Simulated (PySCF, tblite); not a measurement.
**CH₄Cl₂F₂Ga₂: geometry, infrared bands and NMR shifts**

What infrared bands and NMR shifts should CH₄Cl₂F₂Ga₂ (`[CH3][GaH-]1[Cl+][Ga-]([F])([F])[Cl+]1`) show?

The runs use tblite 0.8.0 and PySCF 2.14.0, with density-fitted response routines of our own; the level of theory stands in each step. All values are computed, except where a source is named. Atoms count from 0, in the outputs and in this text.

**1. Starting geometry**

11 atoms, charge 0, multiplicity 1; geometry from: force field or distance geometry start.

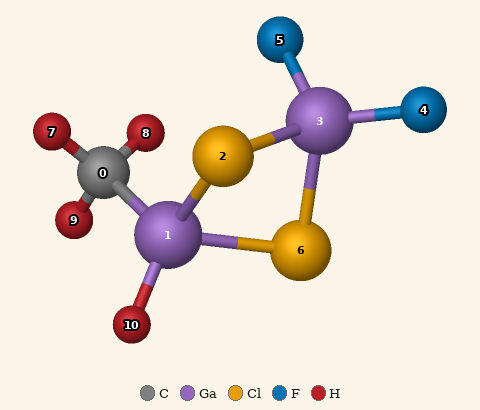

As it starts; carbon grey, gallium purple, chlorine amber, fluorine blue, hydrogen red, atoms numbered; sticks join atoms by distance.

**2. Optimising the geometry with GFN2-xTB**

Job settings and geometry (Å):

```
{"job": {"kind": "relax", "xc": "GFN2-xTB", "basis": "xTB"}, "charge": 0, "multiplicity": 1}
C     -1.773200     0.124200    -0.386400
Ga    -0.410700    -0.961700     0.526400
Cl     1.065000     0.176300     1.741000
Ga     1.993600     0.666600    -0.220000
F      3.762400     0.710000    -0.206300
F      1.135200     2.013600    -0.978100
Cl     1.282300    -1.336400    -0.853800
H     -2.326600     0.814500     0.313300
H     -1.330500     0.718500    -1.222400
H     -2.504100    -0.577200    -0.867600
H     -0.887900    -2.345800     1.167700
```

On the command line:

```sh
$ OMP_NUM_THREADS=1 python probes_run.py task.json out
```

This one command runs all jobs of the session in turn.

What it wrote:

```text
step      E/eV     max force
  0    -691.28333    1.301
  1    -691.36807    0.928
  2    -691.44444    0.498
  3    -691.46419    0.515
  4    -691.49573    0.463
  5    -691.50936    0.418
  6    -691.53345    0.447
  7    -691.54942    0.325
  8    -691.56369    0.381
  9    -691.57677    0.399
 10    -691.59377    0.463
 11    -691.61231    0.471
 12    -691.62739    0.317
 13    -691.63766    0.295
 14    -691.64432    0.235
 15    -691.64899    0.211
 16    -691.65190    0.128
 17    -691.65375    0.159
 18    -691.65565    0.141
 19    -691.65793    0.203
 20    -691.66061    0.200
 21    -691.66399    0.184
 22    -691.66852    0.262
 23    -691.67391    0.266
 24    -691.67848    0.197
 25    -691.68104    0.126
 26    -691.68223    0.106
 27    -691.68345    0.101
 28    -691.68540    0.119
 29    -691.68784    0.154
 30    -691.69027    0.127
 31    -691.69228    0.125
 32    -691.69410    0.120
 33    -691.69627    0.143
 34    -691.69844    0.136
 35    -691.69988    0.096
 36    -691.70091    0.088
 37    -691.70203    0.118
 38    -691.70352    0.181
 39    -691.70566    0.226
 40    -691.70822    0.210
 41    -691.71056    0.133
 42    -691.71217    0.094
 43    -691.71329    0.111
 44    -691.71465    0.125
 45    -691.71714    0.165
 46    -691.72071    0.186
 47    -691.72396    0.183
 48    -691.72667    0.124
 49    -691.72877    0.071
 50    -691.72957    0.068
 51    -691.73020    0.058
 52    -691.73078    0.049
 53    -691.73108    0.044
 54    -691.73133    0.045
 55    -691.73153    0.035
 56    -691.73172    0.037
 57    -691.73188    0.035
 58    -691.73201    0.034
 59    -691.73216    0.043
 60    -691.73238    0.049
 61    -691.73267    0.042
 62    -691.73294    0.030
 63    -691.73309    0.026
 64    -691.73317    0.025
 65    -691.73324    0.022
 66    -691.73333    0.025
 67    -691.73343    0.027
 68    -691.73353    0.031
 69    -691.73363    0.031
 70    -691.73377    0.025
 71    -691.73394    0.026
 72    -691.73408    0.023
 73    -691.73418    0.029
 74    -691.73425    0.028
 75    -691.73436    0.029
 76    -691.73450    0.036
 77    -691.73464    0.032
 78    -691.73474    0.023
 79    -691.73481    0.024
 80    -691.73488    0.026
 81    -691.73495    0.021
 82    -691.73500    0.015
 83    -691.73503    0.013
 84    -691.73508    0.018
 85    -691.73513    0.022
 86    -691.73518    0.019
 87    -691.73522    0.018
 88    -691.73525    0.019
 89    -691.73530    0.015
 90    -691.73534    0.017
 91    -691.73536    0.011
 92    -691.73537    0.009
```

Along the way: (not every step is listed)

```
step  energy from step 0 (eV)  largest force (eV/Å)
   0                   0.0000                1.3011
   1                  -0.0847                0.9285
   2                  -0.1611                0.4976
   3                  -0.1809                0.5154
   4                  -0.2124                0.4626
   5                  -0.2260                0.4178
   6                  -0.2501                0.4467
   7                  -0.2661                0.3253
   8                  -0.2804                0.3807
  15                  -0.3657                0.2105
  22                  -0.3852                0.2619
  29                  -0.4045                0.1541
  36                  -0.4176                0.0875
  43                  -0.4300                0.1105
  50                  -0.4462                0.0684
  57                  -0.4486                0.0346
  64                  -0.4498                0.0246
  71                  -0.4506                0.0260
  78                  -0.4514                0.0234
  85                  -0.4518                0.0225
  87                  -0.4519                0.0177
  88                  -0.4519                0.0190
  89                  -0.4520                0.0154
  90                  -0.4520                0.0168
  91                  -0.4520                0.0109
  92                  -0.4520                0.0094
```

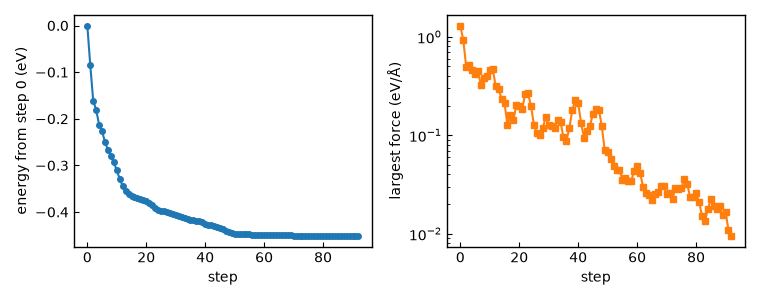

Energy and largest force along the relaxation.

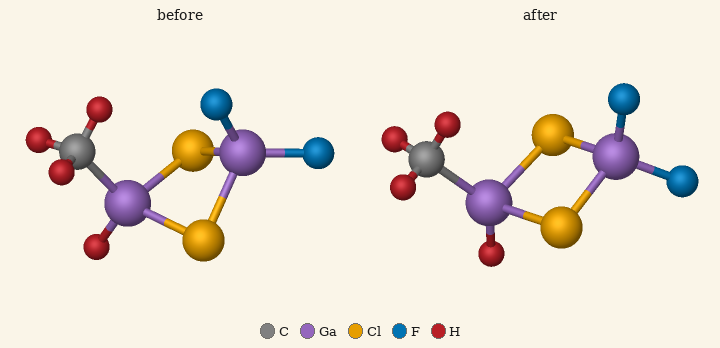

Before and after, at one scale.

Close pairs (by a distance rule), those that changed most:

```
   bond  before (Å)  after (Å)  change (Å)
Ga1–Cl6       2.216      2.334      +0.118
Ga1–Cl2       2.224      2.331      +0.107
 C0–Ga1       1.967      2.012      +0.045
Ga1–H10       1.598      1.558      -0.040
  C0–H7       1.128      1.093      -0.035
  C0–H9       1.121      1.093      -0.028
 Ga3–F4       1.769      1.745      -0.025
 Ga3–F5       1.768      1.747      -0.021
```

The end geometry stands in the next job.

**3. Vibrational analysis with GFN2-xTB**

Job settings and geometry (Å):

```
{"job": {"kind": "ir", "xc": "GFN2-xTB", "basis": "xTB"}, "charge": 0, "multiplicity": 1}
C     -2.117244     0.001022    -0.326587
Ga    -0.499215    -0.920004     0.435907
Cl     0.806953     0.694259     1.494877
Ga     2.202160     0.617931    -0.236375
F      3.829490     0.188472     0.222822
F      2.136097     2.088294    -1.176950
Cl     1.125724    -1.052933    -1.234088
H     -2.791014     0.363725     0.454392
H     -1.772935     0.866766    -0.904606
H     -2.694905    -0.644245    -0.993406
H     -0.219688    -2.200617     1.277971
```

What it wrote:

```text
mode    cm-1     km/mol
  1      35.4      0.66
  2      51.6      0.00
  3      78.6      0.09
  4      85.3      4.68
  5      97.0      6.80
  6     103.1      5.46
  7     105.9     12.09
  8     125.1     13.39
  9     135.2     14.27
 10     202.9     18.18
 11     235.7     64.84
 12     261.0     48.11
 13     280.4      4.57
 14     453.4     76.01
 15     476.9    117.46
 16     484.8     58.96
 17     524.3     18.25
 18     536.0    147.43
 19     645.1    115.71
 20     676.8    153.73
 21    1271.4     14.93
 22    1410.5      0.87
 23    1423.4      2.83
 24    1662.2    280.09
 25    2910.8     11.99
 26    2947.0      6.94
 27    2951.1      4.99
```

The strongest bands and the atoms that carry them (share of the mass-weighted mode):

```
cm⁻¹  km/mol                               atoms
 236    64.8        Cl2 36 %, Cl6 34 %, Ga1 26 %
 453    76.0          F5 44 %, F4 37 %, Ga3 18 %
 477   117.5                            H10 94 %
 485    59.0          F4 40 %, F5 33 %, Ga3 27 %
 536   147.4                            H10 88 %
 645   115.7           H7 39 %, H9 36 %, C0 17 %
 677   153.7  H8 44 %, C0 17 %, H9 16 %, H7 13 %
1662   280.1                            H10 98 %
```

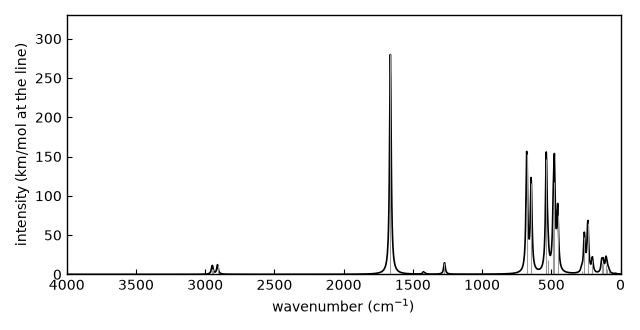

The infrared spectrum from these modes, unscaled. Lines are broadened to a width of 14 cm⁻¹ (Lorentzian).

**4. Shielding tensors: PBE0/pcSseg-1**

The job, as its differences from that of step 3:

```diff
@@ -1,2 +1,2 @@
-{"job": {"kind": "ir", "xc": "GFN2-xTB", "basis": "xTB"}, "charge": 0, "multiplicity": 1}
+{"job": {"kind": "nmr", "xc": "PBE0", "basis": "pcSseg-1"}, "charge": 0, "multiplicity": 1}
 C     -2.117244     0.001022    -0.326587
```

With the program's defaults for keys left out, this is: GIAO PBE0/pcSseg-1 NMR shielding, non-relativistic, gas phase.

What it wrote:

```text
coarse grid: 53136 points
cycle   1  E = -5008.7318738452  dE = -5.586e-01  |g| = 1.648e+00  |ddm| = 3.437e+00
cycle   2  E = -5008.2209515604  dE =  5.109e-01  |g| = 2.483e+00  |ddm| = 2.391e+00
cycle   3  E = -5009.0067989567  dE = -7.858e-01  |g| = 3.262e-01  |ddm| = 1.684e+00
cycle   4  E = -5009.0213612077  dE = -1.456e-02  |g| = 1.042e-01  |ddm| = 2.298e-01
cycle   5  E = -5009.0225193573  dE = -1.158e-03  |g| = 1.553e-02  |ddm| = 5.706e-02
cycle   6  E = -5009.0225507239  dE = -3.137e-05  |g| = 4.831e-03  |ddm| = 1.230e-02
cycle   7  E = -5009.0225527052  dE = -1.981e-06  |g| = 9.785e-04  |ddm| = 2.839e-03
final grid: 105976 points
cycle   8  E = -5009.0225445571  dE = -1.316e-07  |g| = 1.077e-03  |ddm| = 1.996e-03
cycle   9  E = -5009.0225445099  dE =  4.721e-08  |g| = 1.289e-03  |ddm| = 1.612e-03
cycle  10  E = -5009.0225447434  dE = -2.335e-07  |g| = 1.296e-04  |ddm| = 8.208e-04
cycle  11  E = -5009.0225447466  dE = -3.234e-09  |g| = 2.752e-05  |ddm| = 1.115e-04
cycle  12  E = -5009.0225447467  dE = -8.731e-11  |g| = 4.605e-06  |ddm| = 1.692e-05
converged SCF energy = -5009.0225447467

GIAO shielding tensors (ppm)
atom      isotropic    diamagn.    paramagn.     s11        s22        s33       span
  0 C      182.780     254.393     -71.613    174.540    177.921    195.879     21.339
  1 Ga    1417.055    2637.213   -1220.158   1190.484   1231.263   1829.417    638.934
  2 Cl     884.484    1150.836    -266.351    718.780    918.573   1016.101    297.322
  3 Ga    1577.244    2639.236   -1061.992   1436.908   1571.007   1723.817    286.909
  4 F      348.756     475.092    -126.337    298.721    323.721    423.825    125.104
  5 F      345.281     477.112    -131.831    294.709    320.173    420.962    126.254
  6 Cl     883.525    1150.655    -267.130    719.333    918.982   1012.260    292.927
  7 H       30.923      29.313       1.610     25.829     27.535     39.406     13.576
  8 H       30.767      31.865      -1.098     25.161     30.384     36.757     11.595
  9 H       30.918      28.962       1.956     25.864     27.310     39.581     13.717
 10 H       25.899      27.318      -1.419     19.414     20.281     38.001     18.587
```

Wall time 69 s (1 thread of Arm Neoverse N1, shared host); peak memory 0.85 GiB.

The references, computed at this level on geometries of the same kind, shield at (ppm): ¹H TMS 31.72, ¹³C TMS 186.9, ¹⁹F CFCl3 170.9, ³⁵Cl HCl 950. Their shielding less the atom's gives the shift. The references are single molecules in the gas phase, so shifts against H2O, NH3, PH3, H3PO4 or CFCl3 are not on the usual liquid scales and can be off by tens of ppm. Atoms listed in one row are averaged.

| atoms | environment | σ (ppm) | δ (ppm) |
| --- | --- | --- | --- |
| C0 | methyl carbon bonded to Ga | 182.8 | 4.1 |
| H10 | hydrogen on a Ga bonded to C, 2 Cl, in a 4-membered ring | 25.90 | 5.82 |
| H7, H8, H9 | hydrogen on a methyl carbon bonded to Ga | 30.87 | 0.85 |
| Ga1 | Ga bonded to C, 2 Cl, H, in a 4-membered ring | 1417 | – |
| Ga3 | Ga bonded to 2 Cl, 2 F, in a 4-membered ring | 1577 | – |
| Cl2, Cl6 | chlorine bonded to 2 Ga, in a 4-membered ring | 884 | 66 |
| F5 | fluorine bonded to Ga | 345.3 | -174.3 |
| F4 | fluorine bonded to Ga | 348.8 | -177.8 |

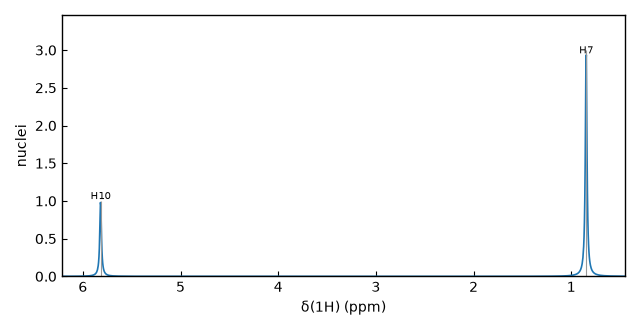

¹H lines at the computed shifts, without couplings. Lines are broadened to a width of 0.02 ppm (Lorentzian).

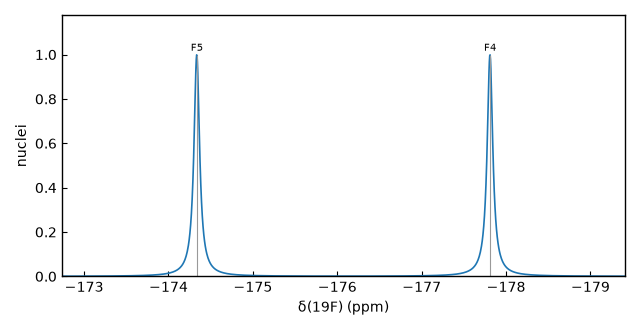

¹⁹F lines at the computed shifts, without couplings. Lines are broadened to a width of 0.08 ppm (Lorentzian).

The run also stored atomic charges by several schemes (e):

```csv
atoms,Mulliken,IAO,Hirshfeld,ESP fit
C0,-0.68,-0.71,-0.23,-0.42
Ga1,0.74,0.61,0.39,0.61
"Cl2, Cl6",-0.35,-0.18,-0.04,-0.18
Ga3,1.22,1.15,0.53,0.86
F4,-0.48,-0.53,-0.30,-0.40
F5,-0.49,-0.53,-0.31,-0.39
```

Hirshfeld charges:

| atom | value (e) |
| --- | --- |
| C0 | -0.23 |
| Ga1 | 0.39 |
| Cl2 | -0.04 |
| Ga3 | 0.53 |
| F4 | -0.30 |
| F5 | -0.31 |
| Cl6 | -0.04 |
| H7 | 0.04 |
| H8 | 0.04 |
| H9 | 0.04 |
| H10 | -0.12 |

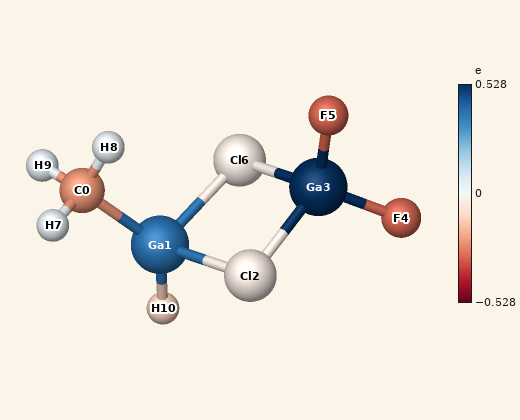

Hirshfeld charges, as colours on the atoms.

Mayer bond orders: C0–Ga1 0.96, Ga1–Cl2 0.43, Cl2–Ga3 0.56, Ga3–F4 0.87, Ga3–F5 0.87, Ga3–Cl6 0.56, Cl6–Ga1 0.43.

**5. What came out**

| quantity | value |
| --- | --- |
| strongest single infrared mode (GFN2-xTB) | 1662 cm⁻¹, 280 km/mol |
| zero-point energy (GFN2-xTB) | 28.8 kcal/mol |
| ¹³C shifts against TMS (PBE0/pcSseg-1) | 4.1 ppm |
| ¹H shifts against TMS (PBE0/pcSseg-1, means over atoms taken as alike) | 5.82, 0.85 ppm |
| ³⁵Cl shifts against HCl (PBE0/pcSseg-1, means over atoms taken as alike) | 66 ppm |
| ¹⁹F shifts against CFCl3 (PBE0/pcSseg-1) | -174.3, -177.8 ppm |
| shieldings of Ga (PBE0/pcSseg-1) | Ga1 1417.1, Ga3 1577.2 ppm |

In words: Over 92 steps the energy fell by 0.452 eV; of the close pairs, Ga1–Cl6 changed most, 2.216 to 2.334 Å. All 27 modes are real, so the xTB geometry is a minimum. The strongest single mode, at 1662 cm⁻¹, moves mainly H10. GFN2-xTB is a fitted tight-binding method: band positions and strengths are rough. Its intensities can rank the bands wrongly. At PBE0/pcSseg-1: Shielding is most anisotropic at Ga1 (span 639 ppm, paramagnetic term -1220 ppm). Spin-orbit coupling is left out, which matters for shieldings and couplings at and beside the heavy atoms.
